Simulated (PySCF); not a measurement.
## C$_{8}$H$_{10}$O: geometry relaxation (part 1 of 4)

System: C$_{8}$H$_{10}$O, SMILES COCc1ccccc1.
Method: PBE0-D3(BJ)/def2-SVP geometry optimisation from a GFN2-xTB Hessian, gas phase (PySCF 2.14.0).

The run did not end well.

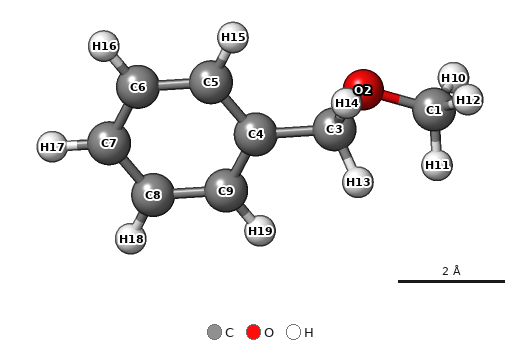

Fig. 1: The structure as given in the input (ball-and-stick view, seen at a tilt; atoms are numbered from 1 in the order of the input).

**Input file**
```
{"job": {"kind": "geom", "xc": "PBE0", "basis": "def2-SVP", "d3": "d3bj", "grid": 1, "maxiter": 40}, "charge": 0, "multiplicity": 1}
C      3.343337    -0.083126    -0.149753
O      1.951415    -0.292629    -0.335910
C      1.180350     0.432488     0.617289
C     -0.115446    -0.298629     0.845969
C     -1.232868    -0.035670     0.041199
C     -2.431912    -0.720156     0.247877
C     -2.523028    -1.680241     1.253980
C     -1.413966    -1.961851     2.049601
C     -0.214271    -1.278128     1.844052
H      3.882998    -0.660840    -0.904932
H      3.654112    -0.427831     0.841256
H      3.592372     0.974960    -0.275980
H      1.734012     0.521634     1.560010
H      0.980238     1.445676     0.247632
H     -1.170031     0.700007    -0.757254
H     -3.292315    -0.509115    -0.381445
H     -3.455209    -2.215921     1.411466
H     -1.480333    -2.719451     2.825823
H      0.648192    -1.518150     2.461479
```

The first line tells a small driver script what to run in PySCF; the rest is the geometry in Å.

Launched with:
```bash
OMP_NUM_THREADS=1 python <driver script> task.json out
```

**Output**
```
step      E/eV     max force
  0    -10486.06938   1.2634
  1    -10486.13047   0.4157
  2    -10486.13116   0.6633
  3    -10486.13965   0.6327
  4    -10486.15136   0.1114
  5    -10486.15534   0.2351
  6    -10486.15754   0.1999
  7    -10486.16202   0.1161
  8    -10486.16368   0.0795
  9    -10486.16372   0.2007
 10    -10486.16478   0.0806
 11    -10486.16498   0.0439
 12    -10486.16521   0.0423
 13    -10486.16527   0.0384
 14    -10486.16586   0.0367
 15    -10486.16746   0.2312
 16    -10486.16757   0.3216
 17    -10486.17018   0.3292
 18    -10486.16558   0.4770
 19    -10486.17312   0.0458
 20    -10486.17578   0.1437
 21    -10486.17792   0.2506
 22    -10486.18038   0.1476
 23    -10486.18458   0.2314
 24    -10486.18571   0.4290
 25    -10486.18436   0.5064
 26    -10486.19257   0.2012
 27    -10486.19462   0.1538
 28    -10486.19822   0.1643
 29    -10486.19975   0.2988
 30    -10486.20381   0.1968
 31    -10486.20174   0.4569
 32    -10486.20673   0.0772
 33    -10486.20853   0.1514
 34    -10486.21028   0.1074
 35    -10486.21033   0.1948
 36    -10486.21006   0.2223
 37    -10486.20722   0.3631
 38    -10486.21226   0.1561
 39    -10486.21272   0.1095
 40    -10486.21336   0.0823
 41    -10486.21350   0.0634
 42    -10486.21367   0.0273
 43    -10486.21394   0.0575
 44    -10486.21438   0.0522
 45    -10486.21486   0.0713
 46    -10486.21544   0.0935
 47    -10486.21602   0.1061
 48    -10486.21684   0.0607
 49    -10486.21785   0.0979
 50    -10486.21833   0.1534
 51    -10486.20594   0.5721
 52    -10486.21851   0.1421
 53    -10486.21933   0.0439
 54    -10486.21958   0.0416
 55    -10486.21982   0.0372
 56    -10486.21976   0.0856
 57    -10486.22006   0.0342
 58    -10486.22014   0.0271
 59    -10486.22020   0.0712
 60    -10486.22039   0.0398
```

**Trajectory as extended XYZ (Å, eV, eV/Å), 43 of the 61 frames kept, from step=0 to step=60**
```
19
Properties=species:S:1:pos:R:3:forces:R:3 step=0 energy=-10486.06938
C     3.3433   -0.0831   -0.1498   -1.1730  -0.1990  -0.4250
O     1.9514   -0.2926   -0.3359    0.5620   0.2770   0.5930
C     1.1804    0.4325    0.6173   -0.0010  -0.8290  -0.6650
C    -0.1154   -0.2986    0.8460   -0.0620   0.1110   0.0420
C    -1.2329   -0.0357    0.0412   -0.0440  -0.2820   0.3040
C    -2.4319   -0.7202    0.2479    0.2980  -0.0240   0.0930
C    -2.5230   -1.6802    1.2540    0.1490   0.0800  -0.0450
C    -1.4140   -1.9619    2.0496    0.1570   0.1940  -0.2080
C    -0.2143   -1.2781    1.8441   -0.3540   0.0580  -0.2380
H     3.8830   -0.6608   -0.9049    0.0170  -0.1240  -0.1730
H     3.6541   -0.4278    0.8413    0.2180  -0.0190   0.3710
H     3.5924    0.9750   -0.2760    0.2580   0.3750   0.0530
H     1.7340    0.5216    1.5600    0.1000   0.0050   0.2830
H     0.9802    1.4457    0.2476   -0.0190   0.3420  -0.0810
H    -1.1700    0.7000   -0.7573    0.0770   0.1880  -0.1030
H    -3.2923   -0.5091   -0.3814   -0.1710   0.0530  -0.1260
H    -3.4552   -2.2159    1.4115   -0.1980  -0.0980   0.0450
H    -1.4803   -2.7195    2.8258   -0.0090  -0.1420   0.1660
H     0.6482   -1.5182    2.4615    0.1960   0.0350   0.1140
19
Properties=species:S:1:pos:R:3:forces:R:3 step=1 energy=-10486.13047
C     3.3367   -0.0626   -0.1740   -0.1770  -0.1000   0.0530
O     1.9708   -0.3639   -0.2648    0.2910   0.1760   0.2390
C     1.1940    0.3875    0.6367   -0.0120  -0.1320  -0.0820
C    -0.1223   -0.3031    0.8561   -0.0110  -0.0120   0.0230
C    -1.2321   -0.0321    0.0500    0.0040  -0.0290   0.0450
C    -2.4320   -0.7164    0.2415    0.0450   0.0020   0.0010
C    -2.5341   -1.6832    1.2401    0.0250   0.0090  -0.0090
C    -1.4320   -1.9654    2.0462    0.0220   0.0210  -0.0380
C    -0.2350   -1.2813    1.8510   -0.0480   0.0240  -0.0480
H     3.8643   -0.6727   -0.9202    0.0010  -0.0060  -0.0080
H     3.7453   -0.3090    0.8343   -0.0740   0.0820  -0.1990
H     3.5546    1.0059   -0.3809   -0.0430  -0.0500   0.0170
H     1.7220    0.4814    1.6068   -0.0160  -0.0040   0.0000
H     1.0349    1.4162    0.2552    0.0080   0.0050  -0.0180
H    -1.1569    0.7208   -0.7388    0.0250   0.0220   0.0000
H    -3.2916   -0.4967   -0.3948   -0.0230   0.0160  -0.0190
H    -3.4729   -2.2197    1.3896   -0.0390  -0.0110   0.0060
H    -1.5053   -2.7234    2.8285   -0.0040  -0.0220   0.0260
H     0.6293   -1.5091    2.4798    0.0250   0.0090   0.0120
19
Properties=species:S:1:pos:R:3:forces:R:3 step=3 energy=-10486.13965
C     3.3273   -0.0188   -0.2372    0.3350   0.1300   0.1640
O     2.0016   -0.4176   -0.1726    0.0060  -0.3980  -0.4170
C     1.2181    0.3238    0.6998    0.0090   0.5250   0.3530
C    -0.1131   -0.3386    0.8926    0.0290  -0.0190  -0.0380
C    -1.1908   -0.0600    0.0511    0.0350   0.1250  -0.1650
C    -2.4052   -0.7244    0.2082   -0.1440   0.0090  -0.0250
C    -2.5540   -1.6769    1.2176   -0.0730  -0.0320   0.0210
C    -1.4812   -1.9607    2.0650   -0.1220  -0.0950   0.1190
C    -0.2722   -1.2932    1.8984    0.1870  -0.0540   0.1590
H     3.8295   -0.5971   -1.0284   -0.0860  -0.0040   0.0480
H     3.8596   -0.2109    0.7219   -0.0390   0.0560  -0.1050
H     3.4542    1.0619   -0.4722   -0.1270  -0.1110   0.0030
H     1.7202    0.4149    1.6895   -0.0360   0.0190  -0.0820
H     1.0858    1.3625    0.3143   -0.0220  -0.1360   0.0810
H    -1.0657    0.6933   -0.7369   -0.0650  -0.1100   0.0660
H    -3.2461   -0.4924   -0.4568    0.1110  -0.0360   0.0860
H    -3.5135   -2.1917    1.3525    0.1440   0.0620  -0.0360
H    -1.5915   -2.6985    2.8701    0.0020   0.0990  -0.1440
H     0.5746   -1.5026    2.5656   -0.1440  -0.0290  -0.0890
19
Properties=species:S:1:pos:R:3:forces:R:3 step=4 energy=-10486.15136
C     3.3319   -0.0239   -0.2224    0.0700   0.0390   0.0560
O     2.0039   -0.4371   -0.1768   -0.0380   0.0370   0.0000
C     1.2174    0.3341    0.6902    0.0290   0.0220   0.0380
C    -0.1112   -0.3342    0.8901    0.0000  -0.0040  -0.0120
C    -1.1945   -0.0525    0.0546   -0.0090   0.0220  -0.0260
C    -2.4097   -0.7148    0.2195   -0.0320   0.0000  -0.0030
C    -2.5528   -1.6718    1.2236   -0.0150   0.0000   0.0000
C    -1.4758   -1.9631    2.0604   -0.0110  -0.0130   0.0150
C    -0.2647   -1.2979    1.8906    0.0250  -0.0160   0.0210
H     3.8435   -0.6125   -0.9962    0.0060  -0.0070  -0.0180
H     3.8481   -0.1990    0.7451   -0.0010   0.0520  -0.0330
H     3.4411    1.0541   -0.4714   -0.0560  -0.0960  -0.0070
H     1.7224    0.4454    1.6728   -0.0040   0.0030  -0.0310
H     1.0772    1.3579    0.2825    0.0110  -0.0350   0.0130
H    -1.0818    0.6965   -0.7346   -0.0070  -0.0120   0.0040
H    -3.2515   -0.4826   -0.4386    0.0220  -0.0030   0.0120
H    -3.5068   -2.1893    1.3575    0.0260   0.0140  -0.0120
H    -1.5810   -2.7108    2.8510   -0.0040   0.0110  -0.0170
H     0.5821   -1.5254    2.5445   -0.0140  -0.0140   0.0000
19
Properties=species:S:1:pos:R:3:forces:R:3 step=6 energy=-10486.15754
C     3.3205    0.0083   -0.2676    0.0850   0.1000   0.0030
O     2.0074   -0.4378   -0.1637   -0.0530  -0.0120   0.0800
C     1.2379    0.3073    0.7402   -0.0250  -0.0610  -0.0540
C    -0.0980   -0.3552    0.9197   -0.0200  -0.0040   0.0220
C    -1.1618   -0.0674    0.0582    0.0020  -0.0320   0.0460
C    -2.3884   -0.7137    0.2036    0.0500  -0.0020   0.0100
C    -2.5632   -1.6607    1.2119    0.0310   0.0110  -0.0050
C    -1.5072   -1.9607    2.0718    0.0180   0.0260  -0.0380
C    -0.2822   -1.3131    1.9225   -0.0470   0.0180  -0.0360
H     3.8245   -0.6351   -1.0062    0.0460   0.0860   0.0900
H     3.8621   -0.0566    0.7052   -0.0700  -0.0100  -0.1870
H     3.3834    1.0656   -0.6149   -0.0130  -0.1640   0.0380
H     1.7535    0.3816    1.7183    0.0190  -0.0190   0.0400
H     1.1034    1.3439    0.3720   -0.0060   0.0500  -0.0220
H    -1.0261    0.6704   -0.7368    0.0130   0.0160   0.0000
H    -3.2116   -0.4785   -0.4744   -0.0170   0.0080  -0.0130
H    -3.5238   -2.1669    1.3268   -0.0280  -0.0100   0.0070
H    -1.6386   -2.7038    2.8612    0.0000  -0.0140   0.0180
H     0.5457   -1.5545    2.5945    0.0150   0.0140   0.0010
19
Properties=species:S:1:pos:R:3:forces:R:3 step=7 energy=-10486.16202
C     3.3133    0.0277   -0.2928   -0.0850   0.0530  -0.0070
O     2.0116   -0.4547   -0.1537    0.0980   0.0370   0.0190
C     1.2499    0.2834    0.7620    0.0020  -0.0130  -0.0010
C    -0.0926   -0.3674    0.9344   -0.0100  -0.0100   0.0090
C    -1.1437   -0.0796    0.0574    0.0150  -0.0110   0.0210
C    -2.3755   -0.7171    0.1918    0.0200  -0.0060   0.0090
C    -2.5693   -1.6549    1.2061    0.0190   0.0090  -0.0090
C    -1.5265   -1.9536    2.0825    0.0000   0.0130  -0.0210
C    -0.2958   -1.3146    1.9433   -0.0190   0.0170  -0.0210
H     3.8267   -0.5983   -1.0372   -0.0050   0.0220   0.0230
H     3.8784   -0.0215    0.6621   -0.0250   0.0110  -0.0540
H     3.3337    1.0833   -0.6438    0.0020  -0.1110   0.0340
H     1.7674    0.3373    1.7425   -0.0030  -0.0070  -0.0100
H     1.1263    1.3289    0.4089   -0.0060  -0.0120   0.0010
H    -0.9920    0.6523   -0.7412    0.0050  -0.0050   0.0140
H    -3.1889   -0.4818   -0.4990   -0.0010   0.0000   0.0040
H    -3.5352   -2.1541    1.3128   -0.0070  -0.0020   0.0040
H    -1.6727   -2.6887    2.8777    0.0020   0.0030  -0.0030
H     0.5226   -1.5537    2.6286   -0.0020   0.0120  -0.0120
19
Properties=species:S:1:pos:R:3:forces:R:3 step=9 energy=-10486.16372
C     3.2880    0.0660   -0.3453   -0.0500   0.0470   0.0820
O     2.0189   -0.4767   -0.1319    0.1800   0.0840  -0.0290
C     1.2744    0.2394    0.8139    0.0180   0.0330   0.0360
C    -0.0778   -0.3927    0.9686   -0.0090  -0.0120  -0.0060
C    -1.1003   -0.1030    0.0597   -0.0030   0.0070  -0.0140
C    -2.3434   -0.7220    0.1679   -0.0150  -0.0100   0.0120
C    -2.5777   -1.6437    1.1895    0.0000   0.0090  -0.0040
C    -1.5636   -1.9422    2.0988   -0.0110  -0.0020   0.0080
C    -0.3214   -1.3199    1.9852    0.0120   0.0000   0.0020
H     3.8069   -0.5594   -1.0838   -0.0170  -0.0280  -0.0330
H     3.9005    0.0840    0.5835   -0.0980   0.0070  -0.0840
H     3.2400    1.1060   -0.7380   -0.0140  -0.1070   0.0560
H     1.7995    0.2524    1.7927   -0.0190   0.0080  -0.0320
H     1.1623    1.2983    0.4955    0.0070  -0.0340   0.0130
H    -0.9150    0.6177   -0.7424   -0.0080  -0.0220   0.0150
H    -3.1358   -0.4836   -0.5468    0.0190  -0.0080   0.0160
H    -3.5540   -2.1281    1.2783    0.0260   0.0120  -0.0060
H    -1.7404   -2.6639    2.9012    0.0010   0.0210  -0.0240
H     0.4766   -1.5558    2.6955   -0.0180  -0.0040  -0.0080
19
Properties=species:S:1:pos:R:3:forces:R:3 step=10 energy=-10486.16478
C     3.2891    0.0624   -0.3387   -0.0310   0.0380  -0.0640
O     2.0177   -0.4675   -0.1398   -0.0110  -0.0250   0.0020
C     1.2724    0.2445    0.8079    0.0010   0.0190   0.0140
C    -0.0784   -0.3906    0.9637    0.0120  -0.0050   0.0010
C    -1.1036   -0.1023    0.0580   -0.0060   0.0050  -0.0130
C    -2.3453   -0.7225    0.1702   -0.0090  -0.0020   0.0020
C    -2.5756   -1.6440    1.1919   -0.0090   0.0030  -0.0040
C    -1.5590   -1.9415    2.0975   -0.0010  -0.0060   0.0120
C    -0.3180   -1.3183    1.9803    0.0100  -0.0040   0.0070
H     3.8061   -0.5626   -1.0795   -0.0020  -0.0090  -0.0220
H     3.8889    0.0672    0.5916    0.0300   0.0110   0.0570
H     3.2507    1.1034   -0.7220    0.0140  -0.0230   0.0170
H     1.7979    0.2574    1.7855   -0.0040   0.0030  -0.0060
H     1.1579    1.3029    0.4918    0.0050  -0.0060   0.0060
H    -0.9218    0.6177   -0.7446   -0.0020  -0.0030  -0.0020
H    -3.1396   -0.4854   -0.5418    0.0010  -0.0010  -0.0030
H    -3.5503   -2.1297    1.2831    0.0040   0.0030  -0.0040
H    -1.7327   -2.6635    2.8993   -0.0010   0.0050  -0.0040
H     0.4813   -1.5546    2.6880   -0.0020  -0.0030   0.0030
19
Properties=species:S:1:pos:R:3:forces:R:3 step=11 energy=-10486.16498
C     3.2833    0.0710   -0.3541   -0.0300  -0.0220   0.0130
O     2.0156   -0.4637   -0.1388    0.0010  -0.0010  -0.0010
C     1.2777    0.2384    0.8233    0.0270   0.0150  -0.0110
C    -0.0750   -0.3951    0.9727   -0.0130  -0.0070   0.0040
C    -1.0931   -0.1092    0.0566    0.0090  -0.0070   0.0150
C    -2.3374   -0.7262    0.1626    0.0040  -0.0090   0.0110
C    -2.5774   -1.6419    1.1879    0.0160   0.0070   0.0010
C    -1.5680   -1.9375    2.1033   -0.0090   0.0080  -0.0150
C    -0.3240   -1.3179    1.9923   -0.0010   0.0090  -0.0080
H     3.7938   -0.5532   -1.1008   -0.0090  -0.0070   0.0000
H     3.8938    0.0813    0.5709    0.0160  -0.0030   0.0150
H     3.2384    1.1093   -0.7376   -0.0040   0.0430  -0.0080
H     1.8072    0.2357    1.7993   -0.0120  -0.0020  -0.0220
H     1.1663    1.3025    0.5229    0.0040  -0.0290   0.0080
H    -0.9040    0.6058   -0.7492    0.0010  -0.0090   0.0090
H    -3.1257   -0.4913   -0.5575    0.0110  -0.0050   0.0100
H    -3.5537   -2.1252    1.2736    0.0030   0.0030  -0.0010
H    -1.7494   -2.6557    2.9071   -0.0010   0.0100  -0.0090
H     0.4693   -1.5541    2.7077   -0.0110   0.0070  -0.0120
19
Properties=species:S:1:pos:R:3:forces:R:3 step=13 energy=-10486.16527
C     3.2672    0.0992   -0.3855   -0.0290   0.0120   0.0160
O     2.0216   -0.4718   -0.1332    0.0310   0.0170  -0.0150
C     1.2952    0.2077    0.8532    0.0210   0.0050   0.0060
C    -0.0638   -0.4152    0.9905   -0.0110  -0.0140   0.0100
C    -1.0631   -0.1315    0.0531    0.0060  -0.0060   0.0060
C    -2.3156   -0.7329    0.1465    0.0030  -0.0130   0.0170
C    -2.5836   -1.6308    1.1812    0.0120   0.0110  -0.0080
C    -1.5934   -1.9241    2.1176   -0.0070   0.0050  -0.0050
C    -0.3404   -1.3201    2.0189   -0.0010   0.0150  -0.0160
H     3.7736   -0.5092   -1.1479   -0.0190  -0.0070  -0.0050
H     3.9082    0.1272    0.5196   -0.0200  -0.0010  -0.0050
H     3.1772    1.1371   -0.7672    0.0130  -0.0080   0.0160
H     1.8290    0.1731    1.8261   -0.0090   0.0010  -0.0190
H     1.1916    1.2806    0.5835    0.0030  -0.0220   0.0040
H    -0.8518    0.5693   -0.7598   -0.0010  -0.0140   0.0140
H    -3.0887   -0.4998   -0.5903    0.0080  -0.0060   0.0090
H    -3.5669   -2.1019    1.2570    0.0060   0.0030   0.0000
H    -1.7966   -2.6288    2.9283    0.0020   0.0150  -0.0150
H     0.4379   -1.5551    2.7507   -0.0070   0.0060  -0.0080
```

Time and hardware: the PySCF run behind this (19 atoms in its input) lasted 14 min of wall time on one thread of Arm Neoverse V2, with a peak memory of 0.72 GiB. The host was shared, so the time is rough.
